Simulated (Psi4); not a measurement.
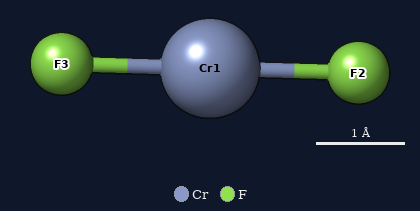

The input geometry (ball-and-stick view, seen at an oblique angle; atoms are numbered from 1 in the order of the input). Sticks mark near contacts.

**Geometry relaxation, with input and output: CrF2 (part 1 of 3)**

CrF2, multiplicity 5, computed with PBE0/cc-pVDZ, UKS, dispersion D3(BJ) (Psi4 1.11).

The geometry comes from this level: GFN2-xTB.

**The input (job.inp)**
```
memory 1600 mb

molecule {
  0 5
  Cr    -0.000950    -0.000550    -0.000020
  F     -0.015480    -0.019470     1.710100
  F      0.016430     0.020010    -1.710070
}

set {
  reference    uks
  geom_maxiter 60
}

result, w = opt("pbe0-d3bj2b/cc-pVDZ", return_wfn=True)
```

Launch command:
```bash
psi4 -n 1 job.inp job.out
```

**Output**
```
Psi4 1.11 release

gradient() will perform analytic gradient computation.

   => Loading Basis Set <=

    Name: CC-PVDZ
    Role: ORBITAL
    Keyword: BASIS

   => PBE0-D3(BJ): Empirical Dispersion <=

        s6 =       1.000000
        s8 =       1.217700
        a1 =       0.414500
        a2 =       4.859300

         ---------------------------------------------------------
                                   SCF
                              UKS Reference
                        1 Threads,   1525 MiB Core
         ---------------------------------------------------------

  ==> Geometry <==

    Molecular point group: cs
    Full point group: Cs

    Geometry (in Angstrom), charge = 0, multiplicity = 5:

       Center              X                  Y                   Z               Mass
    ------------   -----------------  -----------------  -----------------  -----------------
         CR           0.000694595903    -0.000014787047     0.000000000000    51.940506230000
         F            0.022725877582     1.710129687647     0.000000000000    18.998403162730
         F           -0.024624861540    -1.710089260739     0.000000000000    18.998403162730

  Running in cs symmetry.

  Rotational constants: A = 284092.87634  B =      0.15168  C =      0.15168 [cm^-1]
  Rotational constants: A = 8516890169.83932  B =   4547.14755  C =   4547.14512 [MHz]
  Nuclear repulsion =  146.196586741729277

  Charge       = 0
  Multiplicity = 5
  Electrons    = 42
  Nalpha       = 23
  Nbeta        = 19

  ==> Algorithm <==

  SCF Algorithm Type is DF.
  DIIS enabled.
  MOM disabled.
  Fractional occupation disabled.
  Guess Type is SAD.
  Energy threshold   = 1.00e-08
  Density threshold  = 1.00e-08
  Integral threshold = 1.00e-12

  ==> Primary Basis <==

  Basis Set: CC-PVDZ
    Blend: CC-PVDZ
    Number of shells: 27
    Number of basis functions: 71
    Number of Cartesian functions: 79
    Spherical Harmonics?: true
    Max angular momentum: 3

  ==> DFT Potential <==

   => LibXC <=

    Version 7.1.2

   => Composite Functional: PBE0-D3BJ2B <=

    PBE0-d3bj2b Hyb-GGA Exchange-Correlation Functional

    Deriv               =              1
    GGA                 =           TRUE
    Meta                =          FALSE

    Exchange Hybrid     =           TRUE
    MP2 Hybrid          =          FALSE

   => Exchange Functionals <=

    0.7500   Perdew, Burke & Ernzerhof

   => Exact (HF) Exchange <=

    0.2500               HF

   => Correlation Functionals <=

    1.0000   Perdew, Burke & Ernzerhof

   => LibXC Density Thresholds  <==

    XC_HYB_GGA_XC_PBEH:  1.00E-15

   => Molecular Quadrature <=

    Radial Scheme          =       TREUTLER
    Pruning Scheme         =           NONE
    Nuclear Scheme         =       TREUTLER

    Blocking Scheme        =         OCTREE
    BS radius alpha        =              1
    Pruning alpha          =              1
    Radial Points          =             75
    Spherical Points       =            302
    Total Points           =          66016
    Total Blocks           =            580
    Max Points             =            255
    Max Functions          =             71
    Weights Tolerance      =       1.00E-15

   => Loading Basis Set <=

    Name: (CC-PVDZ AUX)
    Role: JKFIT
    Keyword: DF_BASIS_SCF

  ==> Integral Setup <==

  DFHelper Memory: AOs need 0.017 GiB; user supplied 0.998 GiB.
  SCF_SUBTYPE=INCORE selected. In-core MEM_DF algorithm will be used.
  Using in-core AOs.

  ==> MemDFJK: Density-Fitted J/K Matrices <==

    J tasked:                   Yes
    K tasked:                   Yes
    wK tasked:                   No
    Memory [MiB]:              1022
    Algorithm:                 Core
    Schwarz Cutoff:           1E-12
    Mask sparsity (%):       2.6185
    Fitting Condition:        1E-10

   => Auxiliary Basis Set <=

  Basis Set: (CC-PVDZ AUX)
    Blend: CC-PVDZ-JKFIT + DEF2-UNIVERSAL-JKFIT
    Number of shells: 106
    Number of basis functions: 404
    Number of Cartesian functions: 539
    Spherical Harmonics?: true
    Max angular momentum: 6

  Cached 100.0% of DFT collocation blocks in 0.119 [GiB].

  Minimum eigenvalue in the overlap matrix is 1.7067355217E-04.
  Reciprocal condition number of the overlap matrix is 4.9467928121E-05.
    Using symmetric orthogonalization.

  ==> Pre-Iterations <==

  SCF Guess: Superposition of Atomic Densities via on-the-fly atomic UHF (no occupation information).

   -------------------------
    Irrep   Nso     Nmo
   -------------------------
     A'        49      49
     A"        22      22
   -------------------------
    Total      71      71
   -------------------------

  ==> Iterations <==

                           Total Energy        Delta E     RMS |[F,P]|

   @DF-UKS iter SAD: -1242.72198505006986   -1.24272e+03   0.00000e+00
    Occupation by irrep:
             Ap   App
    DOCC [    15,    4 ]
    SOCC [     3,    1 ]
    NA   [    18,    5 ]
    NB   [    15,    4 ]

   @DF-UKS iter   1: -1243.01006989559846   -2.88085e-01   2.78807e-02 DIIS/ADIIS
    Occupation by irrep:
             Ap   App
    DOCC [    15,    4 ]
    SOCC [     2,    2 ]
    NA   [    17,    6 ]
    NB   [    15,    4 ]

   @DF-UKS iter   2: -1238.10206524809269    4.90800e+00   4.65249e-02 DIIS/ADIIS
   @DF-UKS iter   3: -1243.82623195673727   -5.72417e+00   3.77461e-03 DIIS/ADIIS
   @DF-UKS iter   4: -1243.85429461519857   -2.80627e-02   1.66656e-03 DIIS/ADIIS
   @DF-UKS iter   5: -1243.85657898574368   -2.28437e-03   7.90297e-04 DIIS/ADIIS
   @DF-UKS iter   6: -1243.85721551518554   -6.36529e-04   1.19284e-04 DIIS/ADIIS
   @DF-UKS iter   7: -1243.85725169424745   -3.61791e-05   3.59070e-05 DIIS
   @DF-UKS iter   8: -1243.85725448073845   -2.78649e-06   1.14481e-05 DIIS
   @DF-UKS iter   9: -1243.85725476006633   -2.79328e-07   2.37519e-06 DIIS
   @DF-UKS iter  10: -1243.85725476588595   -5.81963e-09   7.49807e-07 DIIS
   @DF-UKS iter  11: -1243.85725476638618   -5.00222e-10   3.94995e-07 DIIS
   @DF-UKS iter  12: -1243.85725476656944   -1.83263e-10   2.46790e-08 DIIS
   @DF-UKS iter  13: -1243.85725476656921    2.27374e-13   5.85837e-09 DIIS
  Energy and wave function converged.

  ==> Post-Iterations <==

   Electrons on quadrature grid:
      Nalpha   =   22.9999680856 ; deviation = -3.191e-05
      Nbeta    =   18.9999705148 ; deviation = -2.949e-05
      Ntotal   =   41.9999386004 ; deviation = -6.140e-05

   @Spin Contamination Metric:   5.721729060E-03
   @S^2 Expected:                6.000000000E+00
   @S^2 Observed:                6.005721729E+00
   @S   Expected:                2.000000000E+00
   @S   Observed:                2.000000000E+00

    Orbital Energies [Eh]
    ---------------------

    Alpha Occupied:

       1Ap  -215.960143     2Ap   -24.795712     3Ap   -24.711800
       4Ap   -24.711783     5Ap   -21.053713     1App  -21.046069
       6Ap   -21.046069     7Ap    -2.983601     8Ap    -1.927793
       9Ap    -1.927660     2App   -1.927660    10Ap    -1.145492
      11Ap    -1.122405    12Ap    -0.451916    13Ap    -0.430222
       3App   -0.430222    14Ap    -0.390483     4App   -0.390483
      15Ap    -0.378148    16Ap    -0.279363     5App   -0.279362
       6App   -0.234546    17Ap    -0.234546

    Alpha Virtual:

      18Ap    -0.124895     7App    0.004747    19Ap     0.004747
      20Ap     0.033070    21Ap     0.055092    22Ap     0.143925
       8App    0.143926     9App    0.153307    23Ap     0.153308
      24Ap     0.191417    25Ap     0.202695    10App    0.202695
      26Ap     0.260756    27Ap     0.296563    11App    0.708400
      28Ap     0.708400    29Ap     0.879120    12App    1.055480
      30Ap     1.055480    13App    1.059072    31Ap     1.059073
      32Ap     1.163934    14App    1.265136    33Ap     1.265136
      34Ap     1.426693    35Ap     1.476691    15App    1.476692
      36Ap     1.508841    37Ap     1.579977    16App    2.016531
      38Ap     2.016532    17App    2.031430    39Ap     2.031430
      40Ap     2.120156    18App    2.144647    41Ap     2.144648
      42Ap     2.615802    43Ap     2.738098    19App    3.629290
      44Ap     3.629459    20App    3.637608    45Ap     3.637777
      21App    3.731343    46Ap     3.731344    47Ap     3.861609
      22App    3.861611    48Ap     4.173928    49Ap     4.290866

    Beta Occupied:

       1Ap  -215.959728     2Ap   -24.735689     3Ap   -24.708963
       4Ap   -24.708946     5Ap   -21.010836     6Ap   -20.991020
       1App  -20.991020     7Ap    -2.810891     8Ap    -1.779888
       9Ap    -1.722058     2App   -1.722058    10Ap    -1.138004
      11Ap    -1.112571    12Ap    -0.440259    13Ap    -0.393227
       3App   -0.393227    14Ap    -0.377651    15Ap    -0.376279
       4App   -0.376279

    Beta Virtual:

      16Ap    -0.077567     5App    0.005319    17Ap     0.005319
       6App    0.017039    18Ap     0.017039    19Ap     0.052889
       7App    0.052890    20Ap     0.056105    21Ap     0.064516
      22Ap     0.174693     8App    0.174693     9App    0.193011
      23Ap     0.193011    10App    0.212451    24Ap     0.212451
      25Ap     0.237598    26Ap     0.269957    27Ap     0.314424
      11App    0.734331    28Ap     0.734331    29Ap     0.900510
      12App    1.158082    30Ap     1.158083    13App    1.165292
      31Ap     1.165293    32Ap     1.224968    14App    1.276239
      33Ap     1.276239    34Ap     1.430090    35Ap     1.494580
      15App    1.494581    36Ap     1.538675    37Ap     1.612828
      38Ap     2.143982    16App    2.154275    39Ap     2.154275
      40Ap     2.163972    17App    2.163972    18App    2.230814
      41Ap     2.230815    42Ap     2.626912    43Ap     2.782041
      19App    3.638435    44Ap     3.638602    20App    3.648200
      45Ap     3.648366    21App    3.737298    46Ap     3.737299
      47Ap     3.877671    22App    3.877672    48Ap     4.186712
      49Ap     4.321854

    Final Occupation by Irrep:
             Ap   App
    DOCC [    15,    4 ]
    SOCC [     2,    2 ]
    NA   [    17,    6 ]
    NB   [    15,    4 ]

  @DF-UKS Final Energy: -1243.85725476656921

   => Energetics <=

    Nuclear Repulsion Energy =            146.1965867417292770
    One-Electron Energy =               -2009.4607511662418347
    Two-Electron Energy =                 671.8948177165899551
    DFT Exchange-Correlation Energy =     -52.4870562555772722
    Empirical Dispersion Energy =          -0.0008518030693103
    VV10 Nonlocal Energy =                  0.0000000000000000
    Total Energy =                      -1243.8572547665689854

  UHF NO Occupations:
  HONO-2 :    6App 1.0000000
  HONO-1 :   16 Ap 1.0000000
  HONO-0 :   17 Ap 1.0000000
  LUNO+0 :   18 Ap 0.0021753
  LUNO+1 :   19 Ap 0.0001719
  LUNO+2 :    7App 0.0001719
  LUNO+3 :   20 Ap 0.0001245

Computation Completed

Properties will be evaluated at   0.000000,   0.000000,   0.000000 [a0]

Properties computed using the SCF density matrix

 Multipole Moments:

 ------------------------------------------------------------------------------------
     Multipole            Electronic (a.u.)      Nuclear  (a.u.)        Total (a.u.)
 ------------------------------------------------------------------------------------

 L = 1.  Multiply by 2.5417464519 to convert [e a0] to [Debye]
 Dipole X            :          0.0042384           -0.0007947            0.0034437
 Dipole Y            :         -0.0001269            0.0000169           -0.0001100
 Dipole Z            :          0.0000000            0.0000000            0.0000000
 Magnitude           :                                                    0.0034455

 ------------------------------------------------------------------------------------

	total time  =         17 seconds =       0.28 minutes

         ------------------------------------------------------------
                                   SCF GRAD
         ------------------------------------------------------------

  ==> Geometry <==

    Molecular point group: cs
    Full point group: Cs

    Geometry (in Angstrom), charge = 0, multiplicity = 5:

       Center              X                  Y                   Z               Mass
    ------------   -----------------  -----------------  -----------------  -----------------
         CR           0.000694595903    -0.000014787047     0.000000000000    51.940506230000
         F            0.022725877582     1.710129687647     0.000000000000    18.998403162730
         F           -0.024624861540    -1.710089260739     0.000000000000    18.998403162730

  Nuclear repulsion =  146.196586741729277

  ==> Basis Set <==

  Basis Set: CC-PVDZ
    Blend: CC-PVDZ
    Number of shells: 27
    Number of basis functions: 71
    Number of Cartesian functions: 79
    Spherical Harmonics?: true
    Max angular momentum: 3

  ==> DFJKGrad: Density-Fitted SCF Gradients <==

    Gradient:                    1
    J tasked:                  Yes
    K tasked:                  Yes
    wK tasked:                  No
    Integrals threads:           1
    Memory [MiB]:             1144
    Schwarz Cutoff:          1E-12
    Fitting Condition:       1E-10

   => Auxiliary Basis Set <=

  Basis Set: (CC-PVDZ AUX)
    Blend: CC-PVDZ-JKFIT + DEF2-UNIVERSAL-JKFIT
    Number of shells: 106
    Number of basis functions: 404
    Number of Cartesian functions: 539
    Spherical Harmonics?: true
    Max angular momentum: 6

   => Molecular Quadrature <=

    Radial Scheme          =       TREUTLER
    Pruning Scheme         =           NONE
    Nuclear Scheme         =       TREUTLER

    Blocking Scheme        =         OCTREE
    BS radius alpha        =              1
    Pruning alpha          =              1
    Radial Points          =             75
    Spherical Points       =            302
    Total Points           =          66016
    Total Blocks           =            580
    Max Points             =            255
    Max Functions          =             71
    Weights Tolerance      =       1.00E-15

  -Total Gradient:
     Atom            X                  Y                   Z
    ------   -----------------  -----------------  -----------------
       1       -0.000085386531    -0.000015702963     0.000000000000
       2       -0.000974815716    -0.073741628936     0.000000000000
       3        0.001067224352     0.073757220884     0.000000000000

	total time  =          7 seconds =       0.12 minutes

    			-----------------------------------------

    			 OPTKING 3.0: for geometry optimizations

    			        with contributions from

    			-----------------------------------------

	                            ===> Fragment 1 <==

	 Z (Atomic Numbers)          Masses                          Geom
	      24.000000            51.940506          0.00131260 -0.00002794  0.00000000
	       9.000000            18.998403          0.04294568  3.23167675  0.00000000
	       9.000000            18.998403         -0.04653424 -3.23160035  0.00000000

	 - Coordinate -           - BOHR/RAD -       - ANG/DEG -
	 R(1,2)           =         3.231973           1.710286
	 R(1,3)           =         3.231927           1.710262
	 L(2,1,3)         =         3.139670         179.889821
	 l(2,1,3)         =         3.141593         180.000000

	        --- Internal Coordinate Step in ANG or DEG, aJ/ANG or AJ/DEG ---
	-------------------------------------------------------------------------------
	           Coordinate      Previous         Force          Change          New
	           ----------      --------        ------          ------        ------
	               R(1,2)       1.71029        0.60759        0.10386       1.81415
	               R(1,3)       1.71026        0.60773        0.10388       1.81414
	             L(2,1,3)     179.88982        0.00001        0.01803     179.90785
	             l(2,1,3)     180.00000        0.00000        0.00000     180.00000
	-------------------------------------------------------------------------------

	                                 ==> Convergence Check <==

	Measures of convergence in internal coordinates in au.

	Criteria marked as inactive (o), active & met (*), and active & unmet ( ).

	----------------------------------------------------------------------------------------------~
	   Step    Total Energy     Delta E     Max Force     RMS Force      Max Disp      RMS Disp   ~
	----------------------------------------------------------------------------------------------~
	  Convergence Criteria     1.00e-06 *    3.00e-04 *             o    1.20e-03 *             o~
	----------------------------------------------------------------------------------------------~
	     1   -1243.85725477   -1.24e+03      7.38e-02      5.22e-02 o    1.96e-01      1.39e-01 o  ~
	----------------------------------------------------------------------------------------------

Next Geometry in Ang
	Fragment 1 (Ang)
```

Cost: the Psi4 run behind this (3 atoms in its input) needed 80 s of wall time on one thread of Intel Xeon Platinum 8259CL (Skylake/Cascade Lake). The host was shared with other jobs, which can slow a run.
